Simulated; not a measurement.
## Run report: TaNH$_{4}$Cl$_{3}$OF, molecular dynamics (part 1 of 3)

The run: molecular dynamics of TaNH$_{4}$Cl$_{3}$OF. Method and program: RHF/def2-SVP.

It belongs to a series of runs on one base structure; here: dynamics from the highest image of the converged band.

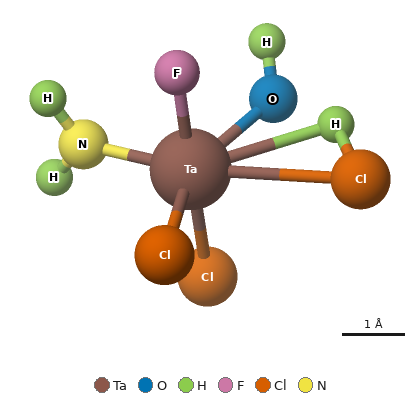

Fig. 1: The input geometry (ball-and-stick view, seen at a tilt). Sticks mark near contacts.

Results in brief:

| quantity | value |
| --- | --- |
| outcome | finished |
| mean temperature over the second half | 697 K |
| trajectory | 200 steps, 100 fs |
| ensemble | nve |
| temperature in the input | 300.0 K |
| time step | 0.5 fs |
| potential energy (last step) | −45323.9019 eV |
| mean-field energy (last step) | −45323.9019 eV |
| largest force (length of the vector) (last step) | 3.823 eV/Å |
| hardware | 4 threads of Arm Neoverse V1, 24 GiB of memory available, shared host |
| wall time | 7.5 min (CPU time 28 min) |
| peak memory | 0.49 GiB |

Remarks:

So short a trajectory is not equilibrated.

The input:
```yaml
crystal:
  periodic: [false, false, false]
  atoms:
    - { symbol: Ta, position_ang: [-0.097204, -0.187849, -0.243565] }
    - { symbol: O, position_ang: [1.942202, -0.03471, -0.228201] }
    - { symbol: H, position_ang: [2.453415, 0.41316, 0.434046] }
    - { symbol: F, position_ang: [0.095726, -0.374805, 1.626295] }
    - { symbol: Cl, position_ang: [-0.102138, 0.291931, -2.547684] }
    - { symbol: "N", position_ang: [-0.761277, 1.584347, 0.128991] }
    - { symbol: H, position_ang: [-0.941638, 1.894415, 1.068939] }
    - { symbol: H, position_ang: [-1.048556, 2.256053, -0.559982] }
    - { symbol: Cl, position_ang: [-1.985468, -1.558101, -0.278255] }
    - { symbol: Cl, position_ang: [1.403186, -2.57866, -0.674456] }
    - { symbol: H, position_ang: [2.100653, -1.316383, -0.439625] }
basis:
  gaussian: { orbitals: def2-SVP }
hamiltonian:
  xc: hf
md:
  timestep: 0.5
  n_steps: 200
  ensemble: nve
  temperature: 300.0
  initial_velocities: maxwell_boltzmann
  seed: 10674
```

Run as:
```bash
dft run input.yaml --threads 4 --pin off --max-ram 5120MiB --backend cpu --events-out ev --progress --plain --runs-dir out
```

Log:
```
Engine: dft, aarch64-unknown-linux-gnu
Functional definition: HF
  exchange = exact_x
  correlation = 0
1521 factors; integrals over basis functions are off by at most 3.4e-4 eV
mean field evaluation 1: about -45315.8393 eV, gradient 5.9e1 eV
mean field evaluation 2: about -45316.0418 eV, gradient 5.9e1 eV
mean field evaluation 4: about -45323.3557 eV, gradient 4.9e0 eV
mean field evaluation 8: about -45323.4497 eV, gradient 6.2e-1 eV
mean field -45323.45102128 eV, -1665.6061036936 hartree, gradient 7.4e-5 eV, S^2 0.000000; 0 other end points of the search recorded, 0 dependent functions left out
the calculation of the forces begins
reference -45323.45102128 eV, -1665.6061036936 hartree; 46, 46 occupied and 102, 102 virtual orbitals, 1521 factors
md step     0: t =     0.00 fs  T =   300.0 K  F+E_penalty+E_count = -45323.45102128 eV  E_kin = 0.349002 eV  conserved = -45323.10201928 eV  (40 SCF iters)
these checks for a lower state are left out or cut short: starts, cluster_reference, orbital_swaps, neighbouring_geometries, increment
1521 factors; integrals over basis functions are off by at most 3.5e-4 eV
mean field evaluation 16: about -45323.4407 eV, gradient 1.3e0 eV
mean field -45323.44464502 eV, -1665.6058693702 hartree, gradient 1.5e-5 eV, S^2 0.000000; 0 other end points of the search recorded, 0 dependent functions left out
the calculation of the forces begins
reference -45323.44464502 eV, -1665.6058693702 hartree; 46, 46 occupied and 102, 102 virtual orbitals, 1521 factors
md step     1: t =     0.50 fs  T =   294.7 K  F+E_penalty+E_count = -45323.44464502 eV  E_kin = 0.342808 eV  conserved = -45323.10183683 eV  (42 SCF iters)
[... from here on the SCF iterations and repeated set-up lines of each step are left out, up to the last step ...]
md step     2: t =     1.00 fs  T =   281.6 K  F+E_penalty+E_count = -45323.42893768 eV  E_kin = 0.327569 eV  conserved = -45323.10136918 eV  (43 SCF iters)
md step     3: t =     1.50 fs  T =   266.7 K  F+E_penalty+E_count = -45323.41111076 eV  E_kin = 0.310246 eV  conserved = -45323.10086453 eV  (43 SCF iters)
md step     4: t =     2.00 fs  T =   256.4 K  F+E_penalty+E_count = -45323.39890576 eV  E_kin = 0.298298 eV  conserved = -45323.10060755 eV  (43 SCF iters)
md step     5: t =     2.50 fs  T =   254.1 K  F+E_penalty+E_count = -45323.39628547 eV  E_kin = 0.295555 eV  conserved = -45323.10073016 eV  (43 SCF iters)
md step     6: t =     3.00 fs  T =   258.1 K  F+E_penalty+E_count = -45323.40143404 eV  E_kin = 0.300311 eV  conserved = -45323.10112286 eV  (43 SCF iters)
md step     7: t =     3.50 fs  T =   263.8 K  F+E_penalty+E_count = -45323.40837230 eV  E_kin = 0.306846 eV  conserved = -45323.10152647 eV  (43 SCF iters)
md step     8: t =     4.00 fs  T =   265.8 K  F+E_penalty+E_count = -45323.41087054 eV  E_kin = 0.309162 eV  conserved = -45323.10170850 eV  (42 SCF iters)
md step     9: t =     4.50 fs  T =   261.7 K  F+E_penalty+E_count = -45323.40605523 eV  E_kin = 0.304479 eV  conserved = -45323.10157665 eV  (41 SCF iters)
md step    10: t =     5.00 fs  T =   253.4 K  F+E_penalty+E_count = -45323.39592356 eV  E_kin = 0.294733 eV  conserved = -45323.10119024 eV  (42 SCF iters)
md step    11: t =     5.50 fs  T =   245.6 K  F+E_penalty+E_count = -45323.38648058 eV  E_kin = 0.285765 eV  conserved = -45323.10071554 eV  (42 SCF iters)
md step    12: t =     6.00 fs  T =   244.8 K  F+E_penalty+E_count = -45323.38516230 eV  E_kin = 0.284803 eV  conserved = -45323.10035884 eV  (42 SCF iters)
md step    13: t =     6.50 fs  T =   255.6 K  F+E_penalty+E_count = -45323.39762183 eV  E_kin = 0.297330 eV  conserved = -45323.10029217 eV  (42 SCF iters)
md step    14: t =     7.00 fs  T =   278.9 K  F+E_penalty+E_count = -45323.42509237 eV  E_kin = 0.324500 eV  conserved = -45323.10059198 eV  (42 SCF iters)
md step    15: t =     7.50 fs  T =   311.2 K  F+E_penalty+E_count = -45323.46328255 eV  E_kin = 0.362054 eV  conserved = -45323.10122885 eV  (42 SCF iters)
md step    16: t =     8.00 fs  T =   344.6 K  F+E_penalty+E_count = -45323.50299254 eV  E_kin = 0.400887 eV  conserved = -45323.10210578 eV  (42 SCF iters)
md step    17: t =     8.50 fs  T =   368.6 K  F+E_penalty+E_count = -45323.53191052 eV  E_kin = 0.428825 eV  conserved = -45323.10308598 eV  (42 SCF iters)
md step    18: t =     9.00 fs  T =   372.4 K  F+E_penalty+E_count = -45323.53716512 eV  E_kin = 0.433228 eV  conserved = -45323.10393677 eV  (42 SCF iters)
md step    19: t =     9.50 fs  T =   348.2 K  F+E_penalty+E_count = -45323.50933082 eV  E_kin = 0.405129 eV  conserved = -45323.10420199 eV  (41 SCF iters)
md step    20: t =    10.00 fs  T =   297.5 K  F+E_penalty+E_count = -45323.44933237 eV  E_kin = 0.346083 eV  conserved = -45323.10324976 eV  (42 SCF iters)
md step    21: t =    10.50 fs  T =   237.0 K  F+E_penalty+E_count = -45323.37671037 eV  E_kin = 0.275765 eV  conserved = -45323.10094560 eV  (42 SCF iters)
md step    22: t =    11.00 fs  T =   198.2 K  F+E_penalty+E_count = -45323.32920465 eV  E_kin = 0.230542 eV  conserved = -45323.09866251 eV  (43 SCF iters)
md step    23: t =    11.50 fs  T =   208.5 K  F+E_penalty+E_count = -45323.34121891 eV  E_kin = 0.242567 eV  conserved = -45323.09865227 eV  (44 SCF iters)
md step    24: t =    12.00 fs  T =   267.5 K  F+E_penalty+E_count = -45323.41243162 eV  E_kin = 0.311166 eV  conserved = -45323.10126538 eV  (44 SCF iters)
md step    25: t =    12.50 fs  T =   343.4 K  F+E_penalty+E_count = -45323.50366539 eV  E_kin = 0.399438 eV  conserved = -45323.10422748 eV  (43 SCF iters)
md step    26: t =    13.00 fs  T =   398.3 K  F+E_penalty+E_count = -45323.56881389 eV  E_kin = 0.463361 eV  conserved = -45323.10545253 eV  (43 SCF iters)
md step    27: t =    13.50 fs  T =   413.4 K  F+E_penalty+E_count = -45323.58574426 eV  E_kin = 0.480920 eV  conserved = -45323.10482413 eV  (43 SCF iters)
md step    28: t =    14.00 fs  T =   392.8 K  F+E_penalty+E_count = -45323.56024826 eV  E_kin = 0.456914 eV  conserved = -45323.10333454 eV  (43 SCF iters)
md step    29: t =    14.50 fs  T =   353.1 K  F+E_penalty+E_count = -45323.51265707 eV  E_kin = 0.410783 eV  conserved = -45323.10187359 eV  (42 SCF iters)
md step    30: t =    15.00 fs  T =   312.5 K  F+E_penalty+E_count = -45323.46437864 eV  E_kin = 0.363526 eV  conserved = -45323.10085235 eV  (44 SCF iters)
md step    31: t =    15.50 fs  T =   284.2 K  F+E_penalty+E_count = -45323.43096934 eV  E_kin = 0.330638 eV  conserved = -45323.10033164 eV  (44 SCF iters)
md step    32: t =    16.00 fs  T =   275.4 K  F+E_penalty+E_count = -45323.42061472 eV  E_kin = 0.320407 eV  conserved = -45323.10020812 eV  (45 SCF iters)
md step    33: t =    16.50 fs  T =   288.0 K  F+E_penalty+E_count = -45323.43539339 eV  E_kin = 0.335061 eV  conserved = -45323.10033250 eV  (44 SCF iters)
md step    34: t =    17.00 fs  T =   320.5 K  F+E_penalty+E_count = -45323.47346703 eV  E_kin = 0.372888 eV  conserved = -45323.10057941 eV  (45 SCF iters)
md step    35: t =    17.50 fs  T =   369.7 K  F+E_penalty+E_count = -45323.53101264 eV  E_kin = 0.430104 eV  conserved = -45323.10090844 eV  (43 SCF iters)
md step    36: t =    18.00 fs  T =   431.1 K  F+E_penalty+E_count = -45323.60290997 eV  E_kin = 0.501493 eV  conserved = -45323.10141743 eV  (42 SCF iters)
md step    37: t =    18.50 fs  T =   497.8 K  F+E_penalty+E_count = -45323.68141586 eV  E_kin = 0.579082 eV  conserved = -45323.10233410 eV  (43 SCF iters)
md step    38: t =    19.00 fs  T =   558.2 K  F+E_penalty+E_count = -45323.75316825 eV  E_kin = 0.649355 eV  conserved = -45323.10381358 eV  (42 SCF iters)
md step    39: t =    19.50 fs  T =   595.1 K  F+E_penalty+E_count = -45323.79779155 eV  E_kin = 0.692326 eV  conserved = -45323.10546550 eV  (43 SCF iters)
md step    40: t =    20.00 fs  T =   592.2 K  F+E_penalty+E_count = -45323.79487809 eV  E_kin = 0.688916 eV  conserved = -45323.10596180 eV  (43 SCF iters)
md step    41: t =    20.50 fs  T =   549.9 K  F+E_penalty+E_count = -45323.74356037 eV  E_kin = 0.639733 eV  conserved = -45323.10382726 eV  (43 SCF iters)
md step    42: t =    21.00 fs  T =   499.6 K  F+E_penalty+E_count = -45323.68108350 eV  E_kin = 0.581161 eV  conserved = -45323.09992289 eV  (43 SCF iters)
md step    43: t =    21.50 fs  T =   488.6 K  F+E_penalty+E_count = -45323.66654021 eV  E_kin = 0.568386 eV  conserved = -45323.09815384 eV  (43 SCF iters)
md step    44: t =    22.00 fs  T =   537.3 K  F+E_penalty+E_count = -45323.72562254 eV  E_kin = 0.625024 eV  conserved = -45323.10059813 eV  (43 SCF iters)
md step    45: t =    22.50 fs  T =   617.4 K  F+E_penalty+E_count = -45323.82259233 eV  E_kin = 0.718290 eV  conserved = -45323.10430186 eV  (43 SCF iters)
md step    46: t =    23.00 fs  T =   682.7 K  F+E_penalty+E_count = -45323.90014321 eV  E_kin = 0.794249 eV  conserved = -45323.10589386 eV  (43 SCF iters)
md step    47: t =    23.50 fs  T =   707.7 K  F+E_penalty+E_count = -45323.92850213 eV  E_kin = 0.823313 eV  conserved = -45323.10518913 eV  (43 SCF iters)
md step    48: t =    24.00 fs  T =   695.1 K  F+E_penalty+E_count = -45323.91229049 eV  E_kin = 0.808661 eV  conserved = -45323.10362945 eV  (43 SCF iters)
md step    49: t =    24.50 fs  T =   661.3 K  F+E_penalty+E_count = -45323.87153625 eV  E_kin = 0.769265 eV  conserved = -45323.10227099 eV  (43 SCF iters)
md step    50: t =    25.00 fs  T =   622.5 K  F+E_penalty+E_count = -45323.82556732 eV  E_kin = 0.724164 eV  conserved = -45323.10140298 eV  (43 SCF iters)
md step    51: t =    25.50 fs  T =   590.2 K  F+E_penalty+E_count = -45323.78756030 eV  E_kin = 0.686661 eV  conserved = -45323.10089905 eV  (43 SCF iters)
md step    52: t =    26.00 fs  T =   571.7 K  F+E_penalty+E_count = -45323.76563123 eV  E_kin = 0.665082 eV  conserved = -45323.10054935 eV  (44 SCF iters)
md step    53: t =    26.50 fs  T =   571.9 K  F+E_penalty+E_count = -45323.76556098 eV  E_kin = 0.665313 eV  conserved = -45323.10024837 eV  (44 SCF iters)
md step    54: t =    27.00 fs  T =   594.9 K  F+E_penalty+E_count = -45323.79214323 eV  E_kin = 0.692046 eV  conserved = -45323.10009675 eV  (44 SCF iters)
md step    55: t =    27.50 fs  T =   642.2 K  F+E_penalty+E_count = -45323.84753891 eV  E_kin = 0.747116 eV  conserved = -45323.10042302 eV  (43 SCF iters)
md step    56: t =    28.00 fs  T =   709.0 K  F+E_penalty+E_count = -45323.92645302 eV  E_kin = 0.824808 eV  conserved = -45323.10164522 eV  (42 SCF iters)
md step    57: t =    28.50 fs  T =   779.3 K  F+E_penalty+E_count = -45324.01046062 eV  E_kin = 0.906550 eV  conserved = -45323.10391013 eV  (42 SCF iters)
md step    58: t =    29.00 fs  T =   825.7 K  F+E_penalty+E_count = -45324.06707631 eV  E_kin = 0.960524 eV  conserved = -45323.10655198 eV  (42 SCF iters)
md step    59: t =    29.50 fs  T =   819.8 K  F+E_penalty+E_count = -45324.06139902 eV  E_kin = 0.953707 eV  conserved = -45323.10769215 eV  (42 SCF iters)
md step    60: t =    30.00 fs  T =   755.9 K  F+E_penalty+E_count = -45323.98450150 eV  E_kin = 0.879379 eV  conserved = -45323.10512236 eV  (42 SCF iters)
md step    61: t =    30.50 fs  T =   672.7 K  F+E_penalty+E_count = -45323.88218795 eV  E_kin = 0.782534 eV  conserved = -45323.09965397 eV  (42 SCF iters)
md step    62: t =    31.00 fs  T =   636.4 K  F+E_penalty+E_count = -45323.83721684 eV  E_kin = 0.740378 eV  conserved = -45323.09683919 eV  (44 SCF iters)
md step    63: t =    31.50 fs  T =   679.3 K  F+E_penalty+E_count = -45323.89033911 eV  E_kin = 0.790232 eV  conserved = -45323.10010707 eV  (44 SCF iters)
md step    64: t =    32.00 fs  T =   764.3 K  F+E_penalty+E_count = -45323.99438311 eV  E_kin = 0.889127 eV  conserved = -45323.10525640 eV  (43 SCF iters)
md step    65: t =    32.50 fs  T =   827.8 K  F+E_penalty+E_count = -45324.07043236 eV  E_kin = 0.963054 eV  conserved = -45323.10737802 eV  (43 SCF iters)
md step    66: t =    33.00 fs  T =   836.3 K  F+E_penalty+E_count = -45324.07917510 eV  E_kin = 0.972865 eV  conserved = -45323.10630978 eV  (43 SCF iters)
md step    67: t =    33.50 fs  T =   795.6 K  F+E_penalty+E_count = -45324.02959276 eV  E_kin = 0.925509 eV  conserved = -45323.10408393 eV  (43 SCF iters)
md step    68: t =    34.00 fs  T =   730.5 K  F+E_penalty+E_count = -45323.95191100 eV  E_kin = 0.849826 eV  conserved = -45323.10208534 eV  (42 SCF iters)
md step    69: t =    34.50 fs  T =   666.4 K  F+E_penalty+E_count = -45323.87599194 eV  E_kin = 0.775306 eV  conserved = -45323.10068625 eV  (43 SCF iters)
md step    70: t =    35.00 fs  T =   622.5 K  F+E_penalty+E_count = -45323.82393578 eV  E_kin = 0.724127 eV  conserved = -45323.09980908 eV  (44 SCF iters)
md step    71: t =    35.50 fs  T =   610.8 K  F+E_penalty+E_count = -45323.80997456 eV  E_kin = 0.710583 eV  conserved = -45323.09939149 eV  (44 SCF iters)
md step    72: t =    36.00 fs  T =   637.1 K  F+E_penalty+E_count = -45323.84073918 eV  E_kin = 0.741143 eV  conserved = -45323.09959625 eV  (44 SCF iters)
md step    73: t =    36.50 fs  T =   697.9 K  F+E_penalty+E_count = -45323.91265615 eV  E_kin = 0.811886 eV  conserved = -45323.10076974 eV  (43 SCF iters)
md step    74: t =    37.00 fs  T =   777.1 K  F+E_penalty+E_count = -45324.00720110 eV  E_kin = 0.904064 eV  conserved = -45323.10313734 eV  (43 SCF iters)
md step    75: t =    37.50 fs  T =   844.6 K  F+E_penalty+E_count = -45324.08879033 eV  E_kin = 0.982524 eV  conserved = -45323.10626592 eV  (43 SCF iters)
md step    76: t =    38.00 fs  T =   863.8 K  F+E_penalty+E_count = -45324.11339208 eV  E_kin = 1.004923 eV  conserved = -45323.10846865 eV  (43 SCF iters)
md step    77: t =    38.50 fs  T =   815.3 K  F+E_penalty+E_count = -45324.05548490 eV  E_kin = 0.948440 eV  conserved = -45323.10704483 eV  (43 SCF iters)
md step    78: t =    39.00 fs  T =   725.9 K  F+E_penalty+E_count = -45323.94578603 eV  E_kin = 0.844494 eV  conserved = -45323.10129210 eV  (44 SCF iters)
md step    79: t =    39.50 fs  T =   668.4 K  F+E_penalty+E_count = -45323.87398387 eV  E_kin = 0.777579 eV  conserved = -45323.09640477 eV  (43 SCF iters)
md step    80: t =    40.00 fs  T =   698.7 K  F+E_penalty+E_count = -45323.91123028 eV  E_kin = 0.812802 eV  conserved = -45323.09842782 eV  (44 SCF iters)
md step    81: t =    40.50 fs  T =   794.3 K  F+E_penalty+E_count = -45324.02860741 eV  E_kin = 0.924096 eV  conserved = -45323.10451144 eV  (43 SCF iters)
md step    82: t =    41.00 fs  T =   882.6 K  F+E_penalty+E_count = -45324.13473220 eV  E_kin = 1.026797 eV  conserved = -45323.10793485 eV  (43 SCF iters)
md step    83: t =    41.50 fs  T =   913.8 K  F+E_penalty+E_count = -45324.17030294 eV  E_kin = 1.063042 eV  conserved = -45323.10726096 eV  (43 SCF iters)
md step    84: t =    42.00 fs  T =   886.7 K  F+E_penalty+E_count = -45324.13630497 eV  E_kin = 1.031517 eV  conserved = -45323.10478768 eV  (43 SCF iters)
md step    85: t =    42.50 fs  T =   827.6 K  F+E_penalty+E_count = -45324.06516254 eV  E_kin = 0.962732 eV  conserved = -45323.10243103 eV  (43 SCF iters)
md step    86: t =    43.00 fs  T =   765.7 K  F+E_penalty+E_count = -45323.99157575 eV  E_kin = 0.890781 eV  conserved = -45323.10079486 eV  (43 SCF iters)
md step    87: t =    43.50 fs  T =   723.2 K  F+E_penalty+E_count = -45323.94118511 eV  E_kin = 0.841370 eV  conserved = -45323.09981507 eV  (43 SCF iters)
md step    88: t =    44.00 fs  T =   713.9 K  F+E_penalty+E_count = -45323.92987468 eV  E_kin = 0.830500 eV  conserved = -45323.09937456 eV  (43 SCF iters)
md step    89: t =    44.50 fs  T =   743.6 K  F+E_penalty+E_count = -45323.96468476 eV  E_kin = 0.865092 eV  conserved = -45323.09959306 eV  (43 SCF iters)
md step    90: t =    45.00 fs  T =   808.8 K  F+E_penalty+E_count = -45324.04178874 eV  E_kin = 0.940963 eV  conserved = -45323.10082600 eV  (43 SCF iters)
md step    91: t =    45.50 fs  T =   892.5 K  F+E_penalty+E_count = -45324.14163576 eV  E_kin = 1.038284 eV  conserved = -45323.10335176 eV  (43 SCF iters)
md step    92: t =    46.00 fs  T =   962.3 K  F+E_penalty+E_count = -45324.22624601 eV  E_kin = 1.119524 eV  conserved = -45323.10672189 eV  (43 SCF iters)
md step    93: t =    46.50 fs  T =   979.5 K  F+E_penalty+E_count = -45324.24845480 eV  E_kin = 1.139480 eV  conserved = -45323.10897443 eV  (43 SCF iters)
md step    94: t =    47.00 fs  T =   925.0 K  F+E_penalty+E_count = -45324.18308343 eV  E_kin = 1.076094 eV  conserved = -45323.10698919 eV  (43 SCF iters)
md step    95: t =    47.50 fs  T =   833.2 K  F+E_penalty+E_count = -45324.06971869 eV  E_kin = 0.969305 eV  conserved = -45323.10041337 eV  (44 SCF iters)
md step    96: t =    48.00 fs  T =   784.9 K  F+E_penalty+E_count = -45324.00892339 eV  E_kin = 0.913069 eV  conserved = -45323.09585447 eV  (44 SCF iters)
md step    97: t =    48.50 fs  T =   831.2 K  F+E_penalty+E_count = -45324.06620442 eV  E_kin = 0.966912 eV  conserved = -45323.09929235 eV  (44 SCF iters)
md step    98: t =    49.00 fs  T =   934.0 K  F+E_penalty+E_count = -45324.19253260 eV  E_kin = 1.086587 eV  conserved = -45323.10594586 eV  (44 SCF iters)
md step    99: t =    49.50 fs  T =  1013.1 K  F+E_penalty+E_count = -45324.28735867 eV  E_kin = 1.178614 eV  conserved = -45323.10874422 eV  (42 SCF iters)
md step   100: t =    50.00 fs  T =  1024.9 K  F+E_penalty+E_count = -45324.29958597 eV  E_kin = 1.192312 eV  conserved = -45323.10727430 eV  (43 SCF iters)
md step   101: t =    50.50 fs  T =   978.3 K  F+E_penalty+E_count = -45324.24242604 eV  E_kin = 1.138062 eV  conserved = -45323.10436399 eV  (43 SCF iters)
md step   102: t =    51.00 fs  T =   906.0 K  F+E_penalty+E_count = -45324.15588234 eV  E_kin = 1.053993 eV  conserved = -45323.10188966 eV  (43 SCF iters)
md step   103: t =    51.50 fs  T =   839.7 K  F+E_penalty+E_count = -45324.07714045 eV  E_kin = 0.976803 eV  conserved = -45323.10033768 eV  (43 SCF iters)
md step   104: t =    52.00 fs  T =   800.5 K  F+E_penalty+E_count = -45324.03079012 eV  E_kin = 0.931199 eV  conserved = -45323.09959073 eV  (44 SCF iters)
```
